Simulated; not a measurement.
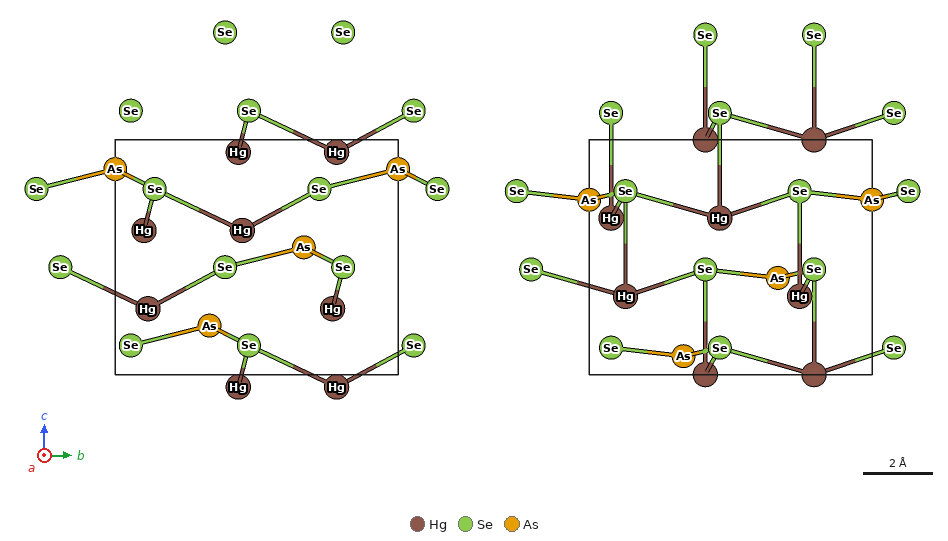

Two geometries of crystalline Hg3AsSe3 (a generated structure, set up in R3m), drawn at one scale. One is the start of a relaxation, the other its converged end. The picture is a ball-and-stick view of the conventional cell (3 times the calculation's cell), seen along the a axis. Lengths and directions refer to the drawn axes.

The calculation used DFT, PAW plane waves, PBE. Set-up: plane-wave cutoff 420 eV; k-point mesh 6 × 6 × 6; occupations fermi dirac; smearing width 0.1 eV; no spin polarisation; atoms relaxed in a fixed cell; force threshold 0.03 eV/Å; at most 60 steps.

> Which of the two is the end point?

The left one is the relaxed one. The start is a swapped structure. The largest move is that of the As atom, 0.90 Å along +c. By element the largest moves are As 0.90 Å, Hg 0.42 Å, Se 0.19 Å. The lattice vectors keep their values. Among the contacts that change: Hg–Se 3.081 → 3.530 Å, As–Se 2.138 → 2.379 Å, Hg–Se 3.078 → 3.056 Å. Bond angles that change, for instance: Se–Hg–Se 146.2° → 131.5°, Hg–Se–As 136.4° → 144.5°, Hg–Se–Hg 73.4° → 65.9°. The space group stays R3m (No. 160). After 6 geometry steps the energy has fallen by 1.358 eV per cell of the calculation. The largest force component goes from 2.5 to 0.0098 eV/Å.

The run behind this (7 atoms in its input) needed 3.5 min on 2 threads (processor not recorded). The command was `dft run input.yaml --threads 2 --pin off --max-ram 2560MiB --backend cpu --events-out ev --progress --plain --runs-dir out`. The program was a development build.
